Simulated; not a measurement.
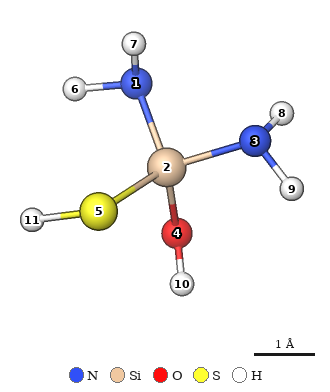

Starting structure of SiN$_{2}$H$_{6}$SO. The picture is a ball-and-stick view, seen face on.

The run prepares the start of a later molecular dynamics calculation, from a guessed geometry.

Computed with RKS B3LYP-D4/STO-3G.

Input file:
```yaml
crystal:
  periodic: [false, false, false]
  atoms:
    - { symbol: "N", position_ang: [-1.0349, 0.493, 0.9772] }
    - { symbol: Si, position_ang: [0.0645, -0.0198, -0.0861] }
    - { symbol: "N", position_ang: [0.625, -1.3179, 0.7337] }
    - { symbol: O, position_ang: [1.3271, 1.0951, -0.2156] }
    - { symbol: S, position_ang: [-0.7338, -0.5411, -1.9468] }
    - { symbol: H, position_ang: [-1.5743, 1.3415, 0.5572] }
    - { symbol: H, position_ang: [-1.7454, -0.1954, 1.0946] }
    - { symbol: H, position_ang: [0.8882, -0.9805, 1.6853] }
    - { symbol: H, position_ang: [1.5541, -1.5887, 0.4046] }
    - { symbol: H, position_ang: [1.8625, 0.9672, -0.9329] }
    - { symbol: H, position_ang: [-1.1676, 0.6895, -2.2507] }
basis:
  gaussian: { orbitals: STO-3G }
hamiltonian:
  xc: b3lyp
  dispersion: d4
relax:
  f_tol: 0.02
  max_steps: 40
scf:
  lower_state_search: "off"
```

Command:
```bash
dft run input.yaml --threads 1 --pin off --max-ram 2048MiB --backend cpu --events-out ev --progress --plain --runs-dir out
```

> What does the optimiser find from here?

The energy falls by 39.1 kcal/mol in 12 accepted moves (13 points after the start). Largest force component: 6.4 eV/Å at the start, 0.0094 eV/Å at the end. The line search rejected the trial step at point 8 of the run, counted from 0. The atom that moves furthest after the best rigid fit is H11 (0.40 Å). Largest moves by element: H 0.40 Å, O 0.39 Å, S 0.26 Å, N 0.20 Å, Si 0.05 Å. Among the contacts that change: N1–Si2 1.613 → 1.751 Å, O4–H10 0.904 → 1.023 Å, Si2–N3 1.634 → 1.751 Å, Si2–S5 2.091 → 2.149 Å. Bond angles that change, for instance: N3–Si2–O4 107.8° → 118.3°, N1–Si2–O4 110.5° → 101.0°, Si2–O4–H10 114.2° → 105.0°. Cost: 29 s on 1 thread of Arm Neoverse V2, on a shared host, peak memory 0.14 GiB.

Final geometry:

```xyz
11

N    -1.1412    0.6383    1.0601
Si    0.0557    0.0181   -0.0568
N     0.7101   -1.3983    0.7377
O     1.0690    1.3868   -0.2417
S    -0.5589   -0.7260   -1.9763
H    -1.5876    1.5321    0.7508
H    -1.9237   -0.0290    1.2476
H     1.1014   -1.2049    1.6868
H     1.4540   -1.9023    0.2050
H     1.7554    1.1147   -0.9498
H    -0.8687    0.5133   -2.4429
```

The end point in the same view:

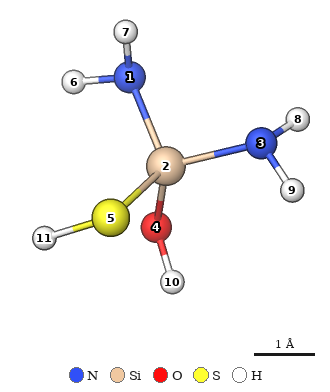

Limits of the set-up: STO-3G is a minimal basis, so the numbers are rough.
